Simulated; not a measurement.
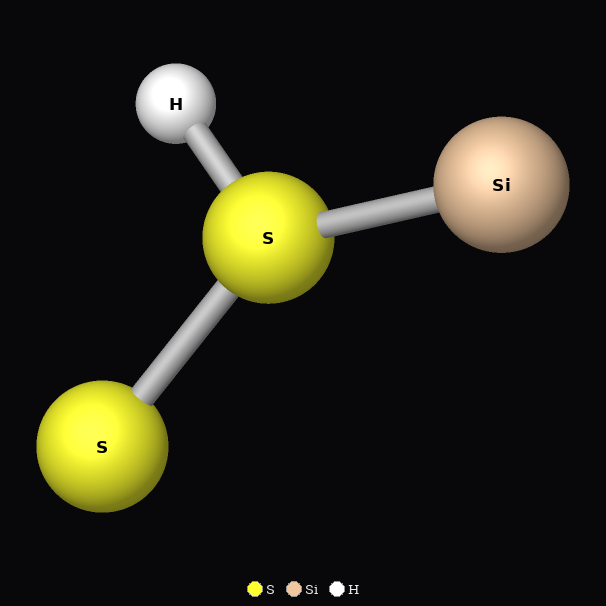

State: charge −1, singlet. The geometry was computed by an optimisation with PBE0-D4/def2-TZVPD. No frequency run is at hand to confirm it as a minimum. Level of theory: RHF-CCSD(T), frozen core/def2-TZVPPD.

> What is the T1 diagnostic?

0.030.

Timing: the CCSD(T)/def2-TZVPPD run behind this (4 atoms in its input) took 14 s of wall time on 2 threads of Arm Neoverse V1. The host was shared, so the time is rough. The program was a development build.
